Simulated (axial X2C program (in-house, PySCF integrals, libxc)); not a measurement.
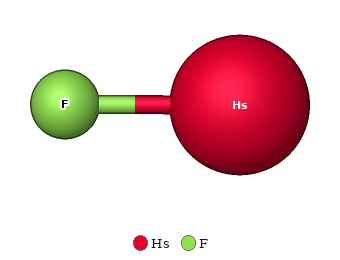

**Figure 1.** The molecule at the reference distance of 1.839 Å.

## Relativistic diatomic calculation, with input and output: HsF⁺

- system: HsF⁺, single determinant with Ω = 0.
- method: M06, two-component X2C with atomic mean-field Coulomb and Gaunt terms, Hs dyall-cv3z, F dyall-av3z (cores contracted) (axial X2C program (in-house, PySCF integrals, libxc))

**Results in brief**

- outcome: converged
- bond length rₑ: 1.844 Å
- ωₑ: 760.0 cm⁻¹
- energy at the minimum: −42875.67548 hartree
- depth below the fragments: 3.49 eV
- hardware: 1 thread of Intel Xeon (Granite Rapids), 64 GiB of memory available, shared host
- wall time: 8.7 s

**Notes**

Limits: 7 of the 10 points asked for were kept.

**Input**
```
{"zs": [108, 9], "q": 1, "bas": ["dyall-cv3z", "dyall-av3z"], "levels": ["PBE0", "HF", "M06"], "cc": true, "r0": 1.98, "thr": -2.0, "nmax": 90, "npts": 10, "nst": 2, "ntry": 6}
```

The line is the task of a batch: nuclear charges, charge, bases, the levels to run, a first guess of the distance and further settings. This report covers M06 with spin-orbit coupling. The log is that of the reference distance 1.839 Å.

The run was one of a batch that the task file lists, launched with:
```bash
python <driver script> task.json out
```

**The program's output**
```
two-component X2C + atomic mean field  M06
basis functions 275  fitting functions 1215  grid points 5074
iter        total energy     max residual
   1     -42875.660210288     4.57e-01
   2     -42875.672591538     1.47e-02
   3     -42875.659620059     3.71e-02
   4     -42875.675294990     3.06e-03
   5     -42875.675440237     1.29e-03
   6     -42875.675453358     4.29e-04
   7     -42875.675455601     1.08e-04
   8     -42875.675456557     6.32e-05
   9     -42875.675456794     1.91e-05
  10     -42875.675456832     2.35e-06
  11     -42875.675456832     4.00e-07
converged
one-electron -58217.24405275  Coulomb 15794.60739207  exact exchange -179.42904227  xc functional -498.71994442  nuclear repulsion 279.69562208  atomic mean-field constant -54.58543155
```

**The points of the curve**

```tsv
R (Å)	E (hartree)	dipole (D; origin at the first atom, positive when the second is positive)	highest filled (eV)	lowest empty (eV)
1.673	−42875.647232	0.00	−14.44	−11.11
1.729	−42875.663919	−0.27	−14.67	−11.21
1.784	−42875.672643	−0.52	−14.87	−11.31
1.839	−42875.675457	−0.76	−15.06	−11.41
1.903	−42875.673304	−1.03	−15.25	−11.53
1.968	−42875.667050	−1.29	−15.42	−11.65
2.050	−42875.655156	−1.60	−15.59	−11.80
```

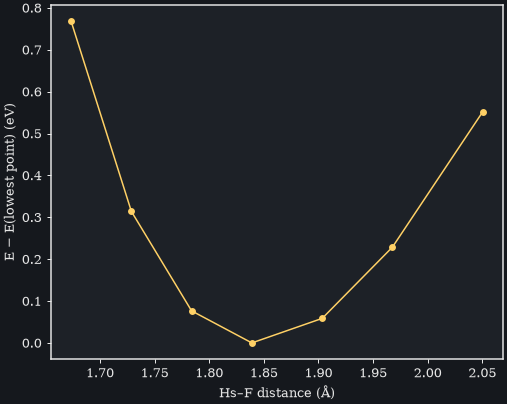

**Figure 2.** Energy at 7 bond lengths, for one set of occupations held fixed; the line joins the points. A polynomial of degree 5 through 7 points gives rₑ = 1.844 Å, ωₑ = 760.0 cm⁻¹, ωₑxₑ = 3.1 cm⁻¹ and Bₑ = 0.2793 cm⁻¹. The minimum lies 3.49 eV below Hs⁺ + F, each computed as one determinant at the same level.

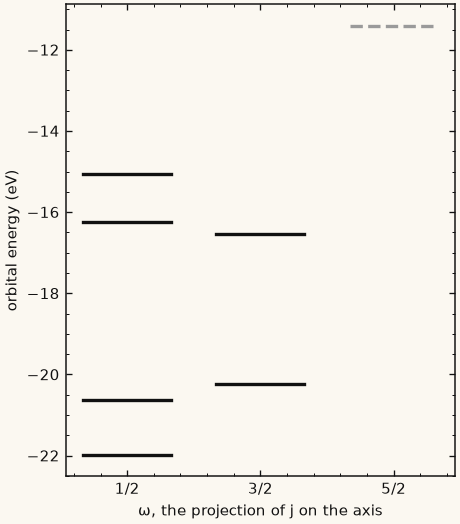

**Figure 3.** Orbital energies near the frontier at 1.84 Å, filled (solid) and empty (dashed); the Kramers partners at −ω are degenerate and not drawn. The highest filled spinor (1/2; 53 % Hs d, 20 % Hs s) lies at −15.06 eV, the lowest empty one (5/2; 99 % Hs d) at −11.41 eV.
